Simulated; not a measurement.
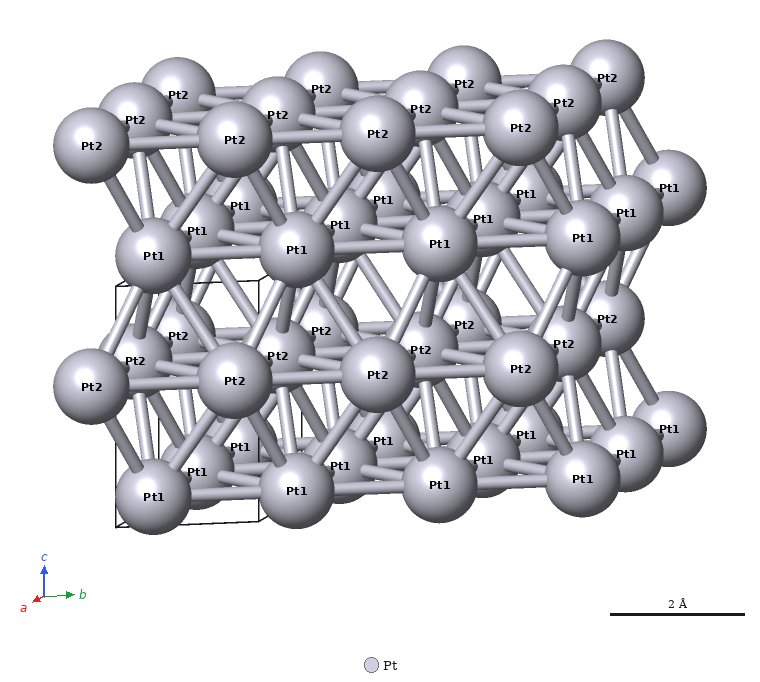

Fig. 1: The input geometry (ball-and-stick view of the cell of the calculation, repeated 3 × 4 × 2, seen slightly off an axis; atoms are numbered from 1 in the order of the input). An atom can appear more than once, as a periodic image. Near neighbours in the periodic cell (some may lie outside the picture): Pt has 12 Pt at 2.20 to 2.24 Å.

**Single-point calculation, with input and output: Pt**

Pt (2 atoms in the cell), set up with DFT, LDA, all-electron LAPW.

### Input
```yaml
crystal:
  lattice:
    - [2.2025656735, 0.0, 0.0]
    - [-1.1012828367, 1.9074778268, 0.0]
    - [0.0, 0.0, 3.6783739206]
  atoms:
    - { symbol: Pt, position: [0.3333333333, 0.6666666667, 0.25] }
    - { symbol: Pt, position: [0.6666666667, 0.3333333333, 0.75] }
kpoints:
  mp_grid: { grid: [16, 16, 9], shift: [0.5, 0.5, 0.5] }
scf:
  occupations: { method: fermi_dirac, width: 0.08 }
  algorithm: direct_min
hamiltonian:
  xc: lda
  pseudopotentials: { kind: all_electron, lapw: { basis_error: 0.001 } }
output:
  forces: true
  stress: true
  eigenvalues: true
  populations: true
```

Machine: 1 thread of Arm Neoverse V1, 112 GiB of memory available, shared host.

Launch command:
```bash
dft run input.yaml --threads 1 --pin off --max-ram 2048MiB --backend cpu --events-out ev --progress --plain --runs-dir out
```

### Output
```
Warning: crystal.symmetry: narrowed to the stabiliser of the k-point mesh — unitary ops 24 → 8; excluded 16 operations that carry a point of the 16×16×9 mesh (shift [0.5, 0.5, 0.5]) off the mesh (the run samples exactly the mesh kpoints.mp_grid names, as under crystal.symmetry.detect: false, and its converged state has the mesh's symmetry, not the crystal's; ε∞, the Born charges and the force constants of a linear response (`dielectric:` by the response, `phonons.method: dfpt`) are averaged over those of the crystal's operations that the state keeps within a tolerance, where `mesh_tensors`, `unaveraged_element` or `gamma_mean_max_change_ev_ang2` stands beside them; a row that `dielectric.field_direction` solves alone is averaged likewise, with nothing beside; a Γ-centred mesh of equal divisions is mapped onto itself by every operation and keeps the whole group, as does a half-shifted one under kpoints.further_shifts: images)
Pt: projections on atomic orbitals take those of the free atom 1s2 2s2 2p6 3s2 3p6 3d10 4s2 4p6 4d10 4f14 5s2 5p6 5d9 6s1, of charge +0.00 (hamiltonian.pseudopotentials.projection_atoms)
LAPW: plane waves up to 11.154 Å⁻¹, error target 1.0e-3 eV per atom; small_component_spin mean_spin; Pt in spheres of 1.101 Å, 48 of its electrons in bands, Dirac shells [] (how accurate: hamiltonian.pseudopotentials.lapw.basis_error, Limitations)
Engine: dft, aarch64-unknown-linux-gnu
Pseudopotentials: kind: all_electron
Pseudopotential: Pt, LAPW, valence charge 48, lapw/all_electron/scalar/gaussian/Pt, Koelling and Harmon's equation, gaussian nucleus
Functional definition: SPW92
  exchange = slater_x
  correlation = pw_c
Error: memory limit exceeded: the `scf loop` phase needs 6.01 GiB against the run's memory maximum of 2.00 GiB; largest carriers: free-energy minimisation 4.32 GiB, full-potential states 0.65 GiB, full-potential basis 0.36 GiB, unmodelled-tail allowance 0.28 GiB, wavefunctions 0.27 GiB; a smaller basis.ecutwfc or, where none is typed, a larger hamiltonian.pseudopotentials.lapw.basis_error lowers the `full-potential` rows, and so do fewer k-points and bands; wavefunction blocks cannot be spilled: direct minimisation (scf.algorithm: direct_min) keeps further sets of wavefunction blocks in memory
with nothing else changed it takes a maximum of at least 6.01 GiB, with nothing to spare, and 6.61 GiB leaves up to a tenth: --max-ram 6.61GiB where that set the maximum, else more of the term that did, and with no share typed, where 6.61 GiB is over 0.88 of the host's memory or its container's limit, a share of 0.88 or more that holds the maximum too (--max-ram-frac F), where one does; The budget is ten elevenths of this run's memory maximum, which was set by `override`, `--max-ram`. Only more of that lifts it, as far as the next of its terms, where there is one: `probe`, the memory found free on the host or within its container's limit (plus what this process already holds); `hard-limit-fraction`, `--max-ram-frac`'s share of the host's memory or its container's limit, at most the whole. Or run on fewer --threads (every phase holds memory for each worker), or reduce the deck (k-points, bands, cutoff, basis.xc_grid; a resume cannot: its deck is fixed); --dry-run prints the memory plan (there is none under scf.eigensolver.kind: dense, nor of a phonons: deck that is refused for the q-mesh of its integrals; under relax.cell it leaves out what runs after the relaxation; the manual's page Python interface lists what else it leaves out, under The engine at run.memory_plan())
```

### Outcome

```tsv
quantity	value
outcome	refused by the program
space group (tolerance 0.01 Å)	P6₃/mmc (194)
```

Settings chosen away from the usual ones: scf.algorithm = "direct_min", kpoints.mp_grid.shift = [0.5, 0.5, 0.5]. The program refused the input: “memory limit exceeded: the `scf loop` phase needs 6.01 GiB against the run's memory maximum of 2.00 GiB; largest carriers: free-energy minimisation 4.32 GiB, full-potential states 0.65 GiB, full-potential basis 0.36 GiB, unmodelled-tail allowance 0.28 GiB, wavefunctions 0.27 GiB …”

Cost: the run behind this (2 atoms in its input) lasted 0.43 s of wall time on one thread of Arm Neoverse V1. The machine was shared, and the program was a development build.
